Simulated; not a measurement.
**Single-point calculation of ZrN**

The run: single-point calculation of ZrN (4 atoms in the cell). Method and program: DFT, PBE, all-electron LAPW, scalar-relativistic, no spin polarisation.

It belongs to a series of runs on one base structure; here: NiAs relaxed under pressure, LAPW.

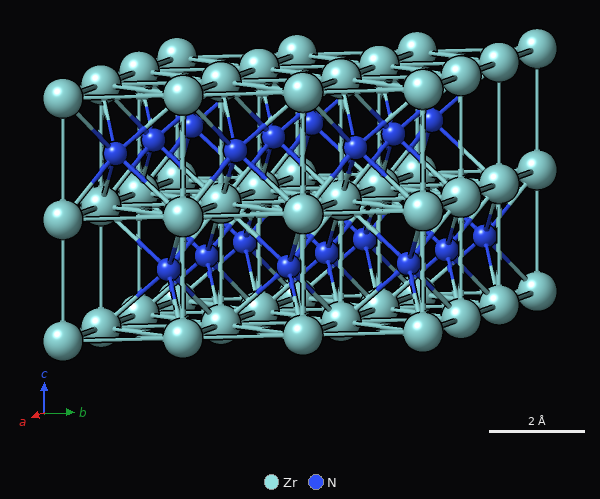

**Figure 1.** The structure as given in the input (ball-and-stick view of the cell of the calculation, repeated 3 × 3 × 1, seen slightly off an axis).

Input file:
```yaml
crystal:
  lattice:
    - [2.5880186671, 0.0, 0.0]
    - [-1.2940093336, 2.2412899112, 0.0]
    - [0.0, 0.0, 5.1564980257]
  atoms:
    - { symbol: Zr, position: [0.0, 0.0, 0.0] }
    - { symbol: Zr, position: [0.0, 0.0, 0.5] }
    - { symbol: "N", position: [0.3333333333, 0.6666666667, 0.25] }
    - { symbol: "N", position: [0.6666666667, 0.3333333333, 0.75] }
kpoints:
  mp_grid: { grid: [11, 11, 6] }
scf:
  occupations: { method: fermi_dirac, width: 0.1 }
hamiltonian:
  xc: pbe
  pseudopotentials: { kind: all_electron, lapw: { basis_error: 0.0005 } }
output:
  forces: true
  stress: true
  eigenvalues: true
  populations: true
```

Launch command:
```bash
dft run input.yaml --threads 1 --pin off --max-ram 3584MiB --backend cpu --events-out ev --progress --plain --runs-dir out
```

Log:
```
Zr: projections on atomic orbitals take those of the free atom 1s2 2s2 2p6 3s2 3p6 3d10 4s2 4p6 4d2 5s2, of charge +0.00 (hamiltonian.pseudopotentials.projection_atoms)
N: projections on atomic orbitals take those of the free atom 1s2 2s2 2p3, of charge +0.00 (hamiltonian.pseudopotentials.projection_atoms)
LAPW: plane waves up to 10.373 Å⁻¹, error target 5.0e-4 eV per atom; small_component_spin mean_spin; N in spheres of 0.907 Å, 7 of its electrons in bands, Dirac shells []; Zr in spheres of 1.066 Å, 30 of its electrons in bands, Dirac shells [] (how accurate: hamiltonian.pseudopotentials.lapw.basis_error, Limitations)
Engine: dft, aarch64-unknown-linux-gnu
Pseudopotentials: kind: all_electron
Pseudopotential: Zr, LAPW, valence charge 30, lapw/all_electron/scalar/gaussian/Zr, Koelling and Harmon's equation, gaussian nucleus
Pseudopotential: N, LAPW, valence charge 7, lapw/all_electron/scalar/gaussian/N, Koelling and Harmon's equation, gaussian nucleus
Functional definition: PBE
  parameter kappa = 0.804
  parameter beta = 0.06672455060314922
  exchange = pbe_x(kappa = kappa, mu = beta*pi^2/3)
  correlation = pbe_c(beta = beta)
Crystal: 4 atoms, lattice volume = 29.910 Å³
Basis set: ecut = 409.92729356124596 eV, 551 PW (Γ), exchange–correlation at level 2
Bands: 45, of which v1, the nominal top of the filled ones, is band 37 counted from 1 (36 counted from 0)
Symmetry: 24 space group operations
Space group: P63/mmc (ITA 194), of the structure as read, at distance tolerance 3.1e-5 Å
k-points: 64 of 726
Non-local potential: Zr, projectors of the file, none
Non-local potential: N, projectors of the file, none
Initial density: superposition of atomic densities (chi_scale 0.1, normalization cell, long waves kept (reshape's long-wave potential 0.00 eV rms))
Initial wavefunctions: plane waves of lowest kinetic energy (no species holds an atomic orbital)
Functional: x = pbe(κ = 0.804, μ = 0.2195149727645171), c = pbe(β = 0.06672455060314922)
iter 1 solved again at ethr=1.42e-2 eV; its pass at ethr=1.00e-1 eV (dr2=1.05e1 eV) is discarded
SCF iter   1: F=—  HF=-198831.636301 eV  |F-HF|=—  |Δ(HF+E_count)|=         —  Δρ=1.91e-1  dr2=1.05e1  ethr=1.42e-2  ⟨swp⟩=2.0  Hψ=20000  notcnv=0
preconditioner: auto → Kerker (q_TF=auto, 3.173 Å⁻¹)  [metal: Δε(μ)=0.058 eV  Ē_g=22.329 eV  σ=0.100 eV  W_gap=0.14  n_scr=22 (ndim 8)  ℏωp=37.2 eV  f_vac=0.000  D(μ)=1.33/eV (n_scr^D=10)]
iter 2 solved again at ethr=7.58e-4 eV; its pass at ethr=1.42e-2 eV (dr2=5.61e-1 eV) is discarded
SCF iter   2: F=—  HF=-198826.197574 eV  |F-HF|=—  |Δ(HF+E_count)|=    5.44e0  Δρ=4.38e-2  dr2=5.60e-1  ethr=7.58e-4  ⟨swp⟩=2.0  Hψ=13691  notcnv=0
SCF iter   3: F=—  HF=-198826.191703 eV  |F-HF|=—  |Δ(HF+E_count)|=         —  Δρ=4.06e-2  dr2=5.20e-1  ethr=7.57e-4  ⟨swp⟩=2.0  Hψ=8360  notcnv=0
the basis was enlarged: its passes take 912.6 KiB over the memory plan, 1 of 1 planned eigensolver slots
SCF iter   4: F=—  HF=-198826.145196 eV  |F-HF|=—  |Δ(HF+E_count)|=   4.65e-2  Δρ=1.04e-2  dr2=2.96e-2  ethr=7.03e-4  ⟨swp⟩=2.0  Hψ=8022  notcnv=0
SCF iter   5: F=—  HF=-198826.132793 eV  |F-HF|=—  |Δ(HF+E_count)|=   1.24e-2  Δρ=2.52e-3  dr2=8.04e-4  ethr=4.00e-5  ⟨swp⟩=2.0  Hψ=8164  notcnv=0
SCF iter   6: F=—  HF=-198826.132287 eV  |F-HF|=—  |Δ(HF+E_count)|=   5.06e-4  Δρ=6.57e-4  dr2=9.96e-5  ethr=1.09e-6  ⟨swp⟩=3.0  Hψ=8530  notcnv=0
SCF iter   7: F=—  HF=-198826.132286 eV  |F-HF|=—  |Δ(HF+E_count)|=   4.75e-7  Δρ=1.83e-4  dr2=6.88e-6  ethr=1.35e-7  ⟨swp⟩=2.0  Hψ=8164  notcnv=0
SCF iter   8: F=—  HF=-198826.132286 eV  |F-HF|=—  |Δ(HF+E_count)|=   1.49e-7  Δρ=3.85e-5  dr2=4.75e-7  ethr=9.30e-9  ⟨swp⟩=3.0  Hψ=8466  notcnv=0
SCF iter   9: F=-198826.132286 eV  HF=-198826.132286 eV  |F-HF|=7.47e-8  |Δ(HF+E_count)|=   6.72e-8  Δρ=1.28e-5  dr2=6.07e-8  ethr=6.42e-10  ⟨swp⟩=2.0  Hψ=8164  notcnv=0
SCF 1 converged in 9 iterations: F = -198826.132286 eV  dr2 = 6.07e-8
SCF converged after 9 iterations
Free energy (F): -198826.132286 eV
Harris-Foulkes:  -198826.132286 eV  (|F-HF|=7.47e-8)
Internal energy: -198826.087216 eV  (E = F + TS)
E sigma→0 (E₀):  -198826.109751 eV
Entropy (-TS):   -0.045070 eV (-11.268 meV/atom)
Fermi energy:    30.537809 eV
--- Per-component energies (eV) ---
  E_band       = -8486.857092
  E_kinetic    = 205445.310307
  E_xc         = -6633.189913
  E_electrostatic = -397638.207610  (all electrons and nuclei)
  E_smearing   = -0.045070  (= −TS)
  E_closure    = 0.000000  (closes the sum)
  E_atoms      = -198803.108111  (free atoms, spherical and without spin; not in F)
  Σ components = -198826.132286   (vs F -198826.132286, Δ=0.00e0)
  Basis errors (estimates in eV, not in F): energy 2.2e-4 per atom: plane waves 2.0e-4 (1.1e-4 summed), levels above the bands 3.3e-37, relativity 8.4e-8, radial functions 2.0e-5, core shells 1.5e-11; eigenvalues (radial functions only) 4.3e-6; not estimated: angular momenta, meshes, grids; target (lapw.basis_error) 5.0e-4; muffin-tin radii N 0.907 Å, Zr 1.066 Å
--- Forces (eV/Å), atoms counted from 1 ---
  atom   1  Zr     0.00000000     0.00000000     0.00000000
  atom   2  Zr     0.00000000    -0.00000000     0.00000000
  atom   3  N     -0.00000000    -0.00000000    -0.00000000
  atom   4  N      0.00000000    -0.00000000     0.00000000
  max |Σ_I F_I| component: 3.70e-17 eV/Å
--- Stress (GPa, compression-positive) ---
      329.639011      -0.000000       0.000000
        0.000000     329.639011      -0.000000
        0.000000      -0.000000     329.680483
  P = ⅓ Tr σ = 329.6528 GPa (3296.528 kbar)
--- Band table (eV; the first three rows and the last of 64) ---
  k-point 0: bands = ["-365.5121", "-365.5121", "-344.5423", "-344.5423", "-278.4267", "-278.4267", "-278.4267", "-278.4267", "-278.3414", "-278.3414", "-135.5892", "-135.5892", "-135.5892", "-135.5892", "-135.5340", "-135.5340", "-135.5339", "-135.5339", "-135.5010", "-135.5007", "-18.3052", "-17.6351", "0.4895", "5.1483", "6.0451", "6.0451", "6.4970", "6.4970", "13.7927", "19.0652", "23.2632", "24.9655", "24.9655", "26.2329", "28.4492", "29.0576", "29.0576", "31.6624", "31.6624", "32.7175", "32.7175", "36.4549", "38.3425", "38.9136", "38.9136"]
  k-point 1: bands = ["-365.5121", "-365.5121", "-344.5423", "-344.5423", "-278.4267", "-278.4267", "-278.4267", "-278.4267", "-278.3414", "-278.3414", "-135.5892", "-135.5892", "-135.5892", "-135.5892", "-135.5340", "-135.5340", "-135.5339", "-135.5339", "-135.5009", "-135.5007", "-18.2637", "-17.6838", "0.7285", "4.6970", "6.0739", "6.0739", "6.4652", "6.4652", "14.2441", "18.6671", "23.6362", "25.1303", "25.1303", "26.2759", "28.4279", "28.4279", "28.5730", "32.3334", "32.3334", "32.8725", "32.8725", "35.2972", "38.5569", "38.5569", "38.8094"]
  k-point 2: bands = ["-365.5121", "-365.5121", "-344.5423", "-344.5423", "-278.4267", "-278.4267", "-278.4267", "-278.4267", "-278.3414", "-278.3414", "-135.5892", "-135.5892", "-135.5892", "-135.5892", "-135.5339", "-135.5339", "-135.5339", "-135.5339", "-135.5009", "-135.5007", "-18.1480", "-17.8137", "1.4123", "3.6387", "6.1537", "6.1537", "6.3794", "6.3794", "15.3089", "17.7289", "24.4688", "25.6120", "25.6120", "26.0605", "27.3576", "27.3576", "29.3225", "33.1181", "33.2729", "33.2729", "33.3340", "33.3340", "38.0594", "38.0594", "39.5257"]
  k-point 63: bands = ["-365.5121", "-365.5121", "-344.5423", "-344.5423", "-278.4268", "-278.4268", "-278.4268", "-278.4268", "-278.3414", "-278.3414", "-135.5890", "-135.5890", "-135.5890", "-135.5890", "-135.5340", "-135.5340", "-135.5340", "-135.5340", "-135.5006", "-135.5006", "-16.7031", "-16.7031", "1.9987", "1.9987", "2.9828", "2.9828", "4.4068", "4.4068", "15.9312", "15.9312", "21.7949", "21.7949", "26.3291", "26.3291", "27.3894", "27.3894", "32.0600", "32.0600", "35.7137", "35.7137", "37.2474", "37.2474", "39.7114", "39.7114", "45.2705"]
--- Löwdin populations: 4 sites ---
  site symbol       q [e]
     0     Zr     39.4535
     1     Zr     39.4535
     2      N      7.4901
     3      N      7.4901
  spilling = 0.001201 (of n_electrons = 94.000000)
```

Summary:

- outcome: converged
- space group (tolerance 0.01 Å): P6₃/mmc (194)
- electrons in bands (core shells apart): 74
- free energy: −198826.1323 eV
- Fermi energy: 30.538 eV
- pressure: 329.65 GPa
- largest force (length of the vector): under 0.001 eV/Å
- hardware: 1 thread of Arm Neoverse V1, 24 GiB of memory available, shared host
- wall time: 47 s
- peak memory: 0.57 GiB

Notes:

The cell is under a pressure of 330 GPa at this level, so it is not at its equilibrium volume.
